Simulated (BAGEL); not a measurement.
# C5H10O (tetrahydropyran): HF/3-21G (density fitting with cc-pvqz-jkfit)

What is the energy change on altering one bond length of C5H10O (tetrahydropyran) at HF/3-21G (density fitting with cc-pvqz-jkfit)? 

The calculation is run with BAGEL 1.2.2.

1 further run of the same task is left out (set aside as unsound or not needed).

### 1 The system as given

The species is C5H10O (16 atoms), meant as a singlet with charge 0. SMILES: `C1CCOCC1`. The shape is that of a PBE0-D4/def2-TZVP optimisation. The six-membered ring is boat-like, not the chair, which as a rule lies lower.

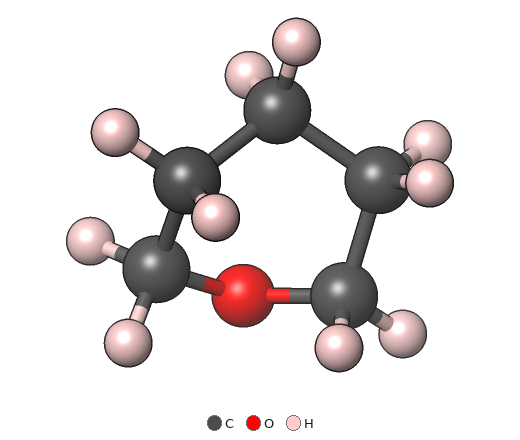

The structure, seen from a chosen angle (carbon dark grey, oxygen red, hydrogen pink).

### 2 A single-point energy at HF/3-21G (density fitting with cc-pvqz-jkfit)

File input.json:

```json
{ "bagel" : [

{
  "title" : "molecule",
  "basis" : "3-21g",
  "df_basis" : "cc-pvqz-jkfit",
  "angstrom" : "true",
  "geometry" : [
    { "atom" : "C", "xyz" : [   -0.368040,    0.094410,    1.205630 ] },
    { "atom" : "C", "xyz" : [    1.063010,   -0.075870,    0.721210 ] },
    { "atom" : "C", "xyz" : [    1.079210,   -1.014780,   -0.487710 ] },
    { "atom" : "O", "xyz" : [   -0.143140,   -1.002440,   -1.199300 ] },
    { "atom" : "C", "xyz" : [   -0.693320,    0.292580,   -1.269450 ] },
    { "atom" : "C", "xyz" : [   -1.208420,    0.739830,    0.100720 ] },
    { "atom" : "H", "xyz" : [   -0.405940,    0.691790,    2.119350 ] },
    { "atom" : "H", "xyz" : [   -0.779300,   -0.888610,    1.453000 ] },
    { "atom" : "H", "xyz" : [    1.472290,    0.903560,    0.451740 ] },
    { "atom" : "H", "xyz" : [    1.708990,   -0.477900,    1.505570 ] },
    { "atom" : "H", "xyz" : [    1.218970,   -2.050130,   -0.166680 ] },
    { "atom" : "H", "xyz" : [    1.907320,   -0.757910,   -1.165140 ] },
    { "atom" : "H", "xyz" : [    0.060340,    0.998310,   -1.650600 ] },
    { "atom" : "H", "xyz" : [   -1.497970,    0.250780,   -2.005510 ] },
    { "atom" : "H", "xyz" : [   -2.259240,    0.464940,    0.220880 ] },
    { "atom" : "H", "xyz" : [   -1.154750,    1.831440,    0.166280 ] }
  ]
},
{
  "title" : "hf"
},
{
  "title" : "print",
  "file" : "orbitals.molden",
  "orbitals" : "true"
}

]}
```

The run is started by

```console
$ BAGEL_NUM_THREADS=1 BAGEL input.json > input.out
```

The log of the run:

```text
* using 1 threads per process

  ===============================================================
  ===============================================================

  *** Geometry ***

  { "atom" : "C", "xyz" : [     -0.695495,      0.178409,      2.278311 ] },
  { "atom" : "C", "xyz" : [      2.008798,     -0.143374,      1.362889 ] },
  { "atom" : "C", "xyz" : [      2.039411,     -1.917656,     -0.921638 ] },
  { "atom" : "O", "xyz" : [     -0.270495,     -1.894337,     -2.266349 ] },
  { "atom" : "C", "xyz" : [     -1.310185,      0.552896,     -2.398913 ] },
  { "atom" : "C", "xyz" : [     -2.283583,      1.398076,      0.190333 ] },
  { "atom" : "H", "xyz" : [     -0.767115,      1.307294,      4.004991 ] },
  { "atom" : "H", "xyz" : [     -1.472664,     -1.679230,      2.745772 ] },
  { "atom" : "H", "xyz" : [      2.782225,      1.707481,      0.853665 ] },
  { "atom" : "H", "xyz" : [      3.229523,     -0.903100,      2.845115 ] },
  { "atom" : "H", "xyz" : [      2.303519,     -3.874184,     -0.314980 ] },
  { "atom" : "H", "xyz" : [      3.604312,     -1.432242,     -2.201795 ] },
  { "atom" : "H", "xyz" : [      0.114026,      1.886532,     -3.119182 ] },
  { "atom" : "H", "xyz" : [     -2.830753,      0.473906,     -3.789865 ] },
  { "atom" : "H", "xyz" : [     -4.269345,      0.878609,      0.417403 ] },
  { "atom" : "H", "xyz" : [     -2.182161,      3.460920,      0.314224 ] },

  Number of auxiliary basis functions:     1146

  Since a DF basis is specified, we compute 2- and 3-index integrals:
    o Being stored without compression. Storage requirement is 0.050 GB

  Number of basis functions:       74
  Number of electrons      :       48

    * METHOD: MOLECULE                             2.95

  *** RHF ***

  === Nuclear Repulsion ===
   261.8823419978

      * DIIS with orbital gradients will be used.

  === RHF iteration (3-21g) ===
      0       -268.40193295          0.01568967           0.37
      1       -268.49714885          0.00628900           0.36
      2       -268.51260903          0.00196081           0.36
      3       -268.51420498          0.00029380           0.36
      4       -268.51424905          0.00006754           0.36
      5       -268.51425305          0.00001147           0.36
      6       -268.51425320          0.00000360           0.36
      7       -268.51425321          0.00000113           0.36
      8       -268.51425321          0.00000022           0.36
      9       -268.51425321          0.00000008           0.36
     10       -268.51425321          0.00000003           0.36
     11       -268.51425321          0.00000001           0.36
    * SCF iteration converged.

    * Permanent dipole moment:
           (   -0.238883,    -0.560092,    -0.403106) a.u.

    * METHOD: HF                                   5.02

    * METHOD: PRINT                                0.02

  ===============================================================
```

Run time: 8.4 s. Hardware: 1 thread of Arm Neoverse N1, shared host; peak memory 0.23 GiB.

### 3 The distorted shape, same level

File job.json:

```json
{ "bagel" : [

{
  "title" : "molecule",
  "basis" : "3-21g",
  "df_basis" : "cc-pvqz-jkfit",
  "angstrom" : true,
  "geometry" : [
    { "atom" : "C", "xyz" : [      -0.432446,      -1.215557,       1.126956 ] },
    { "atom" : "C", "xyz" : [       0.998604,      -1.385837,       0.642536 ] },
    { "atom" : "C", "xyz" : [       1.014804,      -2.324747,      -0.566384 ] },
    { "atom" : "O", "xyz" : [      -0.207546,      -2.312407,      -1.277974 ] },
    { "atom" : "C", "xyz" : [      -0.757726,      -1.017387,      -1.348124 ] },
    { "atom" : "C", "xyz" : [      -1.272826,      -0.570137,       0.022046 ] },
    { "atom" : "H", "xyz" : [      -0.470346,      -0.618177,       2.040676 ] },
    { "atom" : "H", "xyz" : [      -0.843706,      -2.198577,       1.374326 ] },
    { "atom" : "H", "xyz" : [       1.407884,      -0.406407,       0.373066 ] },
    { "atom" : "H", "xyz" : [       1.644584,      -1.787867,       1.426896 ] },
    { "atom" : "H", "xyz" : [       1.154564,      -3.360097,      -0.245354 ] },
    { "atom" : "H", "xyz" : [       1.842914,      -2.067877,      -1.243814 ] },
    { "atom" : "H", "xyz" : [      -0.004066,      -0.311657,      -1.729274 ] },
    { "atom" : "H", "xyz" : [      -1.562376,      -1.059187,      -2.084184 ] },
    { "atom" : "H", "xyz" : [      -2.323646,      -0.845027,       0.142206 ] },
    { "atom" : "H", "xyz" : [      -1.154750,       1.831440,       0.166280 ] }
  ]
},

{
  "title" : "hf"
},

{
  "title" : "print",
  "file" : "orbitals.molden",
  "orbitals" : true
}

]}
```

The run is started by

```console
$ BAGEL_NUM_THREADS=1 BAGEL job.json > job.out
```

The log of the run:

```text
* using 1 threads per process

  ===============================================================
  ===============================================================

  *** Geometry ***

  { "atom" : "C", "xyz" : [     -0.817205,     -2.297070,      2.129638 ] },
  { "atom" : "C", "xyz" : [      1.887088,     -2.618852,      1.214217 ] },
  { "atom" : "C", "xyz" : [      1.917702,     -4.393135,     -1.070311 ] },
  { "atom" : "O", "xyz" : [     -0.392205,     -4.369816,     -2.415021 ] },
  { "atom" : "C", "xyz" : [     -1.431895,     -1.922583,     -2.547585 ] },
  { "atom" : "C", "xyz" : [     -2.405293,     -1.077403,      0.041661 ] },
  { "atom" : "H", "xyz" : [     -0.888825,     -1.168185,      3.856319 ] },
  { "atom" : "H", "xyz" : [     -1.594373,     -4.154708,      2.597100 ] },
  { "atom" : "H", "xyz" : [      2.660515,     -0.767998,      0.704993 ] },
  { "atom" : "H", "xyz" : [      3.107813,     -3.378579,      2.696443 ] },
  { "atom" : "H", "xyz" : [      2.181810,     -6.349663,     -0.463652 ] },
  { "atom" : "H", "xyz" : [      3.482603,     -3.907721,     -2.350468 ] },
  { "atom" : "H", "xyz" : [     -0.007684,     -0.588946,     -3.267854 ] },
  { "atom" : "H", "xyz" : [     -2.952463,     -2.001573,     -3.938537 ] },
  { "atom" : "H", "xyz" : [     -4.391055,     -1.596870,      0.268730 ] },
  { "atom" : "H", "xyz" : [     -2.182161,      3.460920,      0.314224 ] },

  Number of auxiliary basis functions:     1146

  Since a DF basis is specified, we compute 2- and 3-index integrals:
    o Being stored without compression. Storage requirement is 0.050 GB

  Number of basis functions:       74
  Number of electrons      :       48

    * METHOD: MOLECULE                             2.91

  *** RHF ***

  === Nuclear Repulsion ===
   258.0936699178

      * DIIS with orbital gradients will be used.

  === RHF iteration (3-21g) ===
      0       -268.18887708          0.01528231           0.36
      1       -268.28451168          0.00688655           0.36
      2       -268.30427718          0.00221426           0.35
      3       -268.30689841          0.00040607           0.37
      4       -268.30700668          0.00014547           0.36
      5       -268.30703133          0.00005124           0.36
      6       -268.30703287          0.00002071           0.36
      7       -268.30703323          0.00000502           0.36
      8       -268.30703326          0.00000129           0.36
      9       -268.30703326          0.00000070           0.36
     10       -268.30703327          0.00000023           0.35
     11       -268.30703327          0.00000007           0.35
     12       -268.30703327          0.00000002           0.36
     13       -268.30703327          0.00000001           0.36
    * SCF iteration converged.

    * Permanent dipole moment:
           (   -0.386927,     0.513051,    -0.363364) a.u.

    * METHOD: HF                                   5.69

    * METHOD: PRINT                                0.03

  ===============================================================
```

Run time: 9 s. Hardware: 1 thread of Arm Neoverse N1, shared host; peak memory 0.23 GiB.

### 4 What came out

At HF/3-21G (density fitting with cc-pvqz-jkfit):

```
                                                          quantity          value
                                         first shape: total energy  -268.51425 Eh
                                        first shape: dipole moment         1.86 D
                                          first shape: HOMO energy      -10.56 eV
                                          first shape: LUMO energy        6.72 eV
                                        first shape: HOMO–LUMO gap       17.28 eV
                                     distorted shape: total energy  -268.30703 Eh
                                    distorted shape: dipole moment         1.88 D
                                      distorted shape: HOMO energy       -8.26 eV
                                      distorted shape: LUMO energy        1.14 eV
                                    distorted shape: HOMO–LUMO gap        9.41 eV
energy change with the C6–H16 bond stretched from 1.095 to 2.409 Å       5.639 eV
```

What this shows: One bond (distorted shape) is far stretched, which a spin-restricted single reference describes badly; a broken-symmetry solution may lie lower. With the C6–H16 bond stretched from 1.095 to 2.409 Å the energy rises by 5.64 eV (544 kJ/mol). The first shape isn't relaxed at this level, so the change isn't measured from a minimum. A restricted reference can't describe the breaking bond well at this length.
